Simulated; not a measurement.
# A thicker film of SrO (110) from two thinner ones

In a field along its normal an insulating film takes a dipole p. Written as a length, p/(ε₀AE), it should grow by 1 − 1/ε for each ångström added.

How it was computed: unnamed code, plane waves with PAW datasets (the program's set soft_2), PBEsol; rocksalt films relaxed at a bulk in-plane lattice constant near the measured one, then held in weak fields of both signs with a dipole correction (A is the cell's area, E the outer field).

```
     run  distance between the outer atoms (Å)  p/(ε₀AE) (Å)
 5 units                                 7.007         7.939
 8 units                                12.439        11.861
12 units                                19.643             ?
```

Q: Estimate the withheld value from the rows shown.

Two rows fix a line: slope = (11.861 − 7.939) / (12.439 − 7.007) = 0.7220, intercept 2.8800. That slope means ε = 1/(1 − 0.7220) = 3.60. At 19.643 it gives 0.7220 × 19.643 + 2.8800 = 17.062 Å, beyond the rows fitted. Rounding of the rows alone allows about ±0.003 Å there; two rows can't show whether the line holds.

The run itself gives 17.206 Å: a miss of +0.144 Å, or 0.8 % of the value. The length is met to within 1 %, though ε is more sensitive than the length: the two thickest films give ε = 3.88.

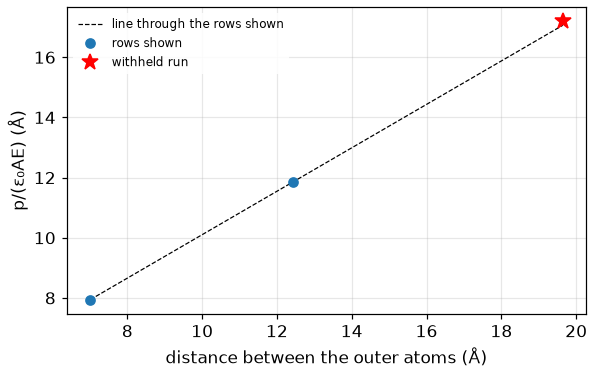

The fit and the withheld run.

**Limits.** This is the electronic response alone. A unit is one step of the cut along the normal (a plane, a pair of planes or a cell), and the layers relax along it, away from their bulk spacing where the functional's lattice constant differs from the one held.

Measured cost of this study's runs, whether or not they are used above (PBEsol, SrO, k-mesh 8×6×1, cutoff 420 eV), all on 4 threads of Arm Neoverse V1, shared host:

| run | atoms | runs | wall time |
| --- | --- | --- | --- |
| relaxation of atoms | 10 | 3 | 64 to 84 s each |
| SCF | 10 | 3 | 18 to 23 s each |
| relaxation of atoms | 16 | 1 | 2.7 min |
| SCF | 16 | 3 | 41 to 53 s each |
| relaxation of atoms | 24 | 3 | 4.9 to 7.1 min each |
| SCF and DOS | 24 | 1 | 1.7 min |
| SCF | 24 | 2 | 2 min each |

[Logs are printed without paths, hosts, clocks, repeated set-up lines and the standing remarks that a program may print on its own settings, such as how far it seeks lower states.]
